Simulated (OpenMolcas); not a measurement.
**A workflow on C2H4O (SMILES CC=O)**

Wanted: a single-point energy (singlet C2H4O, HF/ANO-S-VDZP), then the energy (singlet C2H4O, CASSCF(6,6)/ANO-S-VDZP), then the energy (singlet C2H4O, CASPT2(6,6)/ANO-S-VDZP), then the energy (triplet C2H4O, CASPT2(6,6)/ANO-S-VDZP) of C2H4O. 

The results are computed with OpenMolcas 26.06.

### Step 1. The molecule

The species is C2H4O (7 atoms), meant as a singlet with charge 0. SMILES: `CC=O`. The coordinates come from a PBE0-D4/def2-TZVP relaxation.

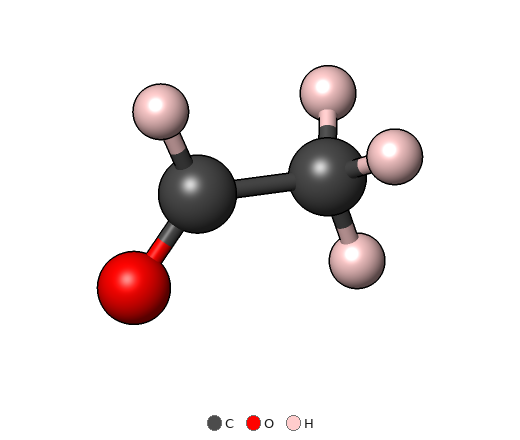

Viewed from a chosen angle; carbon dark grey, oxygen red, hydrogen pink.

### Step 2. A single-point energy at HF/ANO-S-VDZP (run 1)

Contents of step1.inp:

```
&GATEWAY
  Coord
  7
  bohr
  C     -0.94461740     0.60278484    -0.48411004
  C      1.26226146    -0.79967540     0.58180888
  O      2.94653656    -1.68743094    -0.64955556
  H     -2.69652580    -0.34224830     0.07866930
  H     -0.82403397     0.71461883    -2.53548334
  H     -1.01168378     2.50201629     0.33279967
  H      1.26806292    -0.99006531     2.67590888
  Basis=ANO-S-VDZP
  Group=NoSym

&SEWARD

&SCF
  PrOrbitals=1 1
```

Command:

```
$ export MOLCAS_MEM=1860
$ pymolcas step1.inp > step1.log
```

What it wrote:

```text
--- Start Module: gateway ---
[...]
--- Stop Module: gateway /rc=_RC_ALL_IS_WELL_ ---
--- Start Module: seward ---
[...]
      Basis functions           62
--- Stop Module: seward /rc=_RC_ALL_IS_WELL_ ---
[...]
--- Start Module: scf ---
[...]
       Convergence after  12 Iterations
[...]
::    Total SCF energy                               -152.9534208212
[...]
      Total spin, S                                     0.0000000000
[...]
      Total electronic charge=   24.000000
      Total            charge=   -0.000000
[...]
      Dipole Moment (debye):
      Origin of the operator (angstrom)=    0.5728   -0.3300   -0.1041
                   X= -2.6737E+00               Y=  1.4622E+00               Z=  1.3625E+00           Total=  3.3381E+00
      Quadrupole Moment (debye*angstrom):
[...]
--- Stop Module: scf /rc=_RC_ALL_IS_WELL_ ---
[...]
```

Wall time 3.3 s (1 thread of Arm Neoverse V2, shared host); peak memory 0.4 GiB.

### Step 3. The energy at CASSCF(6,6)/ANO-S-VDZP (run 2)

Contents of step2.input:

```
&GATEWAY
 Coord
 7
 bohr
 C     -0.94461740     0.60278484    -0.48411004
 C      1.26226146    -0.79967540     0.58180888
 O      2.94653656    -1.68743094    -0.64955556
 H     -2.69652580    -0.34224830     0.07866930
 H     -0.82403397     0.71461883    -2.53548334
 H     -1.01168378     2.50201629     0.33279967
 H      1.26806292    -0.99006531     2.67590888
 Basis=ANO-S-VDZP
 Group=NoSym

&SEWARD

&RASSCF
 FileOrb=$CurrDir/step1.ScfOrb
 Spin=1
 Nactel=6 0 0
 Inactive=9
 Ras2=6
 OrbListing=Nothing
 OrbAppear=Compact
```

Command:

```
$ export MOLCAS_MEM=1860
$ pymolcas step2.input > step2.log
```

What it wrote:

```text
--- Start Module: gateway ---
[...]
--- Stop Module: gateway /rc=_RC_ALL_IS_WELL_ ---
--- Start Module: seward ---
[...]
      Basis functions           62
--- Stop Module: seward /rc=_RC_ALL_IS_WELL_ ---
[...]
--- Start Module: rasscf ---
[...]
      Number of active orbitals                  6
[...]
      Spin quantum number                      0.0
[...]
      Active orbitals                            6
[...]
      Number of CSFs                           175
[...]
      Number of root(s) required                 1
[...]
 ###    WARNING: Large orbital rotation.                                     ###
 ###############################################################################
      Molecular orbital  13 of symmetry 1 MO space 2  weight is    0.188245
[...]
      Convergence after 33 iterations
[...]
      printout of CI-coefficients larger than  0.05 for root  1
      energy=    -153.042616
      conf/sym  111111     Coeff  Weight
             1  222000  -0.97453 0.94970
            21  2ud0ud  -0.05660 0.00320
            26  u2du0d   0.06432 0.00414
            31  202020   0.15675 0.02457
            55  uu20dd   0.05175 0.00268
      Natural orbitals and occupation numbers for root  1
      sym 1:   1.978643   1.937025   1.982114   0.016954   0.063214   0.022051
      ************************************************************************************************************************
      *                                                    Final results                                                     *
[...]
::    RASSCF root number  1 Total energy:   -153.04261611
[...]
      Total electronic charge=   24.000000
      Total            charge=   -0.000000
[...]
      Dipole Moment (debye):
      Origin of the operator (angstrom)=    0.5728   -0.3300   -0.1041
                   X= -2.2470E+00               Y=  1.2287E+00               Z=  1.1458E+00           Total=  2.8057E+00
      Quadrupole Moment (debye*angstrom):
[...]
--- Stop Module: rasscf /rc=_RC_ALL_IS_WELL_ ---
[...]
```

Run time: 6 s. Hardware: 1 thread of Arm Neoverse V2, shared host; peak memory 0.4 GiB.

### Step 4. A single-point energy at CASPT2(6,6)/ANO-S-VDZP (ipea shift 0.25 Eh, pt2 variant SS) (run 3)

Contents of step3.input:

```
&gateway
 coord
 7
 bohr
 C     -0.94461740     0.60278484    -0.48411004
 C      1.26226146    -0.79967540     0.58180888
 O      2.94653656    -1.68743094    -0.64955556
 H     -2.69652580    -0.34224830     0.07866930
 H     -0.82403397     0.71461883    -2.53548334
 H     -1.01168378     2.50201629     0.33279967
 H      1.26806292    -0.99006531     2.67590888
 basis=ANO-S-VDZP
 group=NoSym

&seward

&rasscf
 fileorb=$CurrDir/step2.RasOrb
 spin=1
 nactel=6 0 0
 inactive=9
 ras2=6
 orblisting=Nothing
 orbappear=Compact

&caspt2
 imaginary=0.2
```

Command:

```
$ export MOLCAS_MEM=1860
$ pymolcas step3.input > step3.log
```

What it wrote:

```text
--- Start Module: gateway ---
[...]
--- Stop Module: gateway /rc=_RC_ALL_IS_WELL_ ---
[...]
      Basis functions           62
[...]
--- Start Module: rasscf ---
[...]
      Number of active orbitals                  6
[...]
      Spin quantum number                      0.0
[...]
      Active orbitals                            6
[...]
      Number of CSFs                           175
[...]
      Number of root(s) required                 1
[...]
      Convergence after  4 iterations
[...]
      printout of CI-coefficients larger than  0.05 for root  1
      energy=    -153.042616
      conf/sym  111111     Coeff  Weight
             1  222000  -0.97453 0.94970
            21  2ud0ud  -0.05659 0.00320
            26  u2du0d   0.06432 0.00414
            31  202020   0.15675 0.02457
            55  uu20dd   0.05175 0.00268
      Natural orbitals and occupation numbers for root  1
      sym 1:   1.978643   1.937025   1.982114   0.016954   0.063214   0.022051
      ************************************************************************************************************************
      *                                                    Final results                                                     *
[...]
::    RASSCF root number  1 Total energy:   -153.04261611
[...]
      Total electronic charge=   24.000000
      Total            charge=   -0.000000
[...]
      Dipole Moment (debye):
      Origin of the operator (angstrom)=    0.5728   -0.3300   -0.1041
                   X= -2.2470E+00               Y=  1.2288E+00               Z=  1.1458E+00           Total=  2.8057E+00
      Quadrupole Moment (debye*angstrom):
[...]
--- Stop Module: rasscf /rc=_RC_ALL_IS_WELL_ ---
[...]
--- Start Module: caspt2 ---
[...]
      E2 (Variational):          -0.3611442316
      Total energy:            -153.4037603432
[...]
      Reference weight:           0.89886
[...]
::    CASPT2 Root  1     Total energy:   -153.40376034
[...]
--- Stop Module: caspt2 /rc=_RC_ALL_IS_WELL_ ---
[...]
```

Run time: 4.2 s. Hardware: 1 thread of Arm Neoverse V2, shared host; peak memory 0.4 GiB.

### Step 5. The triplet: a single-point energy at CASPT2(6,6)/ANO-S-VDZP (ipea shift 0.25 Eh, pt2 variant SS) (run 4)

Contents of step4.inp:

```
>>> EXPORT MOLCAS_PRINT=2
&GATEWAY
Coord
7
angstrom
C       -0.499870       0.318980      -0.256180
C        0.667960      -0.423170       0.307880
O        1.559240      -0.892950      -0.343730
H       -1.426940      -0.181110       0.041630
H       -0.436060       0.378160      -1.341720
H       -0.535360       1.324010       0.176110
H        0.671030      -0.523920       1.416030
Basis=ANO-S-VDZP
Group=NoSym
&SEWARD
&RASSCF
FileOrb=$CurrDir/step2.RasOrb
Spin=3
Nactel=6 0 0
Inactive=9
Ras2=6
OrbListing=Nothing
OrbAppear=Compact
&CASPT2
Imaginary=0.2
```

Command:

```
$ export MOLCAS_MEM=1860
$ pymolcas step4.inp > step4.log
```

What it wrote:

```text
--- Start Module: gateway ---
[...]
--- Stop Module: gateway /rc=_RC_ALL_IS_WELL_ ---
[...]
      Basis functions           62
[...]
--- Start Module: rasscf ---
[...]
      Number of active orbitals                  6
[...]
      Spin quantum number                      1.0
[...]
      Active orbitals                            6
[...]
      Number of CSFs                           189
[...]
      Number of root(s) required                 1
[...]
      Convergence after 19 iterations
[...]
      printout of CI-coefficients larger than  0.05 for root  1
      energy=    -152.805443
      conf/sym  111111     Coeff  Weight
             5  2u20u0   0.98984 0.97979
            63  2u00u2   0.08890 0.00790
           118  0u22u0   0.05919 0.00350
      Natural orbitals and occupation numbers for root  1
      sym 1:   1.988053   1.002196   1.977600   0.011093   0.997931   0.023126
      ************************************************************************************************************************
      *                                                    Final results                                                     *
[...]
::    RASSCF root number  1 Total energy:   -152.80544276
[...]
      Total electronic charge=   24.000000
      Total            charge=   -0.000000
[...]
      Dipole Moment (debye):
      Origin of the operator (angstrom)=    0.5728   -0.3300   -0.1041
                   X= -9.1417E-01               Y=  5.1152E-01               Z=  3.3611E-01           Total=  1.1001E+00
      Quadrupole Moment (debye*angstrom):
[...]
--- Stop Module: rasscf /rc=_RC_ALL_IS_WELL_ ---
[...]
--- Start Module: caspt2 ---
[...]
      E2 (Variational):          -0.3630365673
      Total energy:            -153.1684793296
[...]
      Reference weight:           0.89740
[...]
::    CASPT2 Root  1     Total energy:   -153.16847933
[...]
--- Stop Module: caspt2 /rc=_RC_ALL_IS_WELL_ ---
[...]
```

Run time: 5.4 s. Hardware: 1 thread of Arm Neoverse V2, shared host; peak memory 0.4 GiB.

### Step 6. Overview of the runs

```tsv
run	level	active rule	inactive	partner	energy (Eh)	dipole moment (D) of the reference	wall time
1	HF/ANO-S-VDZP	–	–	base	-152.953421	3.34	3.3 s
2	CASSCF(6,6)/ANO-S-VDZP	frontier window	9	base	-153.042616	2.81	6 s
3	CASPT2(6,6)/ANO-S-VDZP (ipea shift 0.25 Eh, pt2 variant SS)	frontier window	9	base	-153.403760	2.81	4.2 s
4	CASPT2(6,6)/ANO-S-VDZP (ipea shift 0.25 Eh, pt2 variant SS)	frontier window	9	triplet	–	–	5.4 s
```

### Step 7. Outcome

| quantity | value |
| --- | --- |
| run 3, CASPT2(6,6)/ANO-S-VDZP: total energy | -153.40376 Eh |
| run 3, CASPT2(6,6)/ANO-S-VDZP: dipole moment (CASSCF density) | 2.81 D |

What this shows: Below the HF energy at the same shape and in the same basis (ANO-S-VDZP): CASSCF(6,6) -89.2 mEh; CASPT2(6,6) -450.3 mEh. Active-space methods hold only the correlation inside their space unless a perturbation or CI step follows. All runs together took 19 s, the longest 6 s. 1 of the 4 runs ended normally but are set aside, since settings or state are in doubt.
